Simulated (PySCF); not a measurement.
C₄H₇N, SMILES `C.C=CC#N`.

Level of theory: PBE0/def2-SVP (PySCF), at a geometry from GFN2-xTB. The pair's geometry is semi-empirical, so its contact may be too short or too long. Without diffuse functions Rydberg states are missing, so the states' numbers hold for this basis only.

Cartesian coordinates (Å):

```
C1      -2.8628    0.6253   -0.0161
H2      -2.8875    0.8960   -1.0638
H3      -3.8700    0.4321    0.3287
H4      -2.4359    1.4386    0.5569
H5      -2.2600   -0.2640    0.1144
C6       1.8278    1.1449    0.3539
C7       1.3599    0.2438   -0.5018
C8       0.6265   -0.8868   -0.0853
N9       0.0257   -1.8066    0.2424
H10      1.6678    1.0513    1.4155
H11      2.3849    2.0032    0.0186
H12      1.5123    0.3251   -1.5705
```

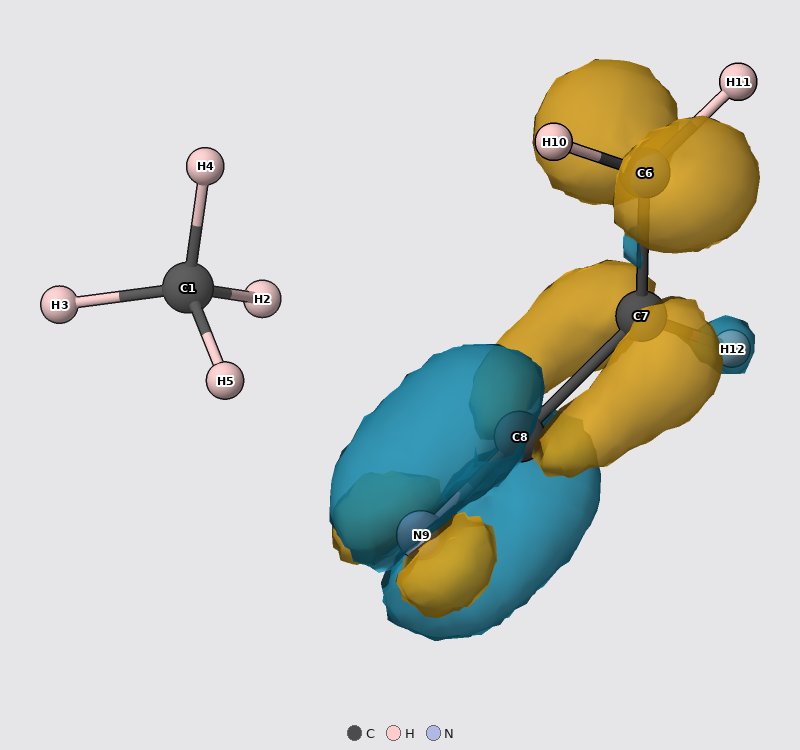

Unrelaxed difference density of S₁ less the ground state (TDA singlet states), ±0.06 e/Å³; yellow: gain, teal: loss.

Question: How does the charge move on excitation?

Answer: 0.78 e is displaced in all, of which about 0.5 e passes between atoms: N9 (0.30 e) and C8 (0.20 e) lose electrons and C6 (0.29 e) and C7 (0.14 e) gain them. The state: 6.35 eV (195 nm), f = 0.000 (dark); the leading pair carries 99 %; hole on N9 (51 %), C8 (36 %) and C7 (6 %), electron on C6 (32 %), N9 (21 %) and C7 (21 %); their centroids lie 1.4 Å apart.

The PySCF run behind this (12 atoms in its input) took 3.1 min on one thread of Intel Xeon at 2.5 GHz (Skylake/Cascade Lake). The host was shared, so the time is rough.
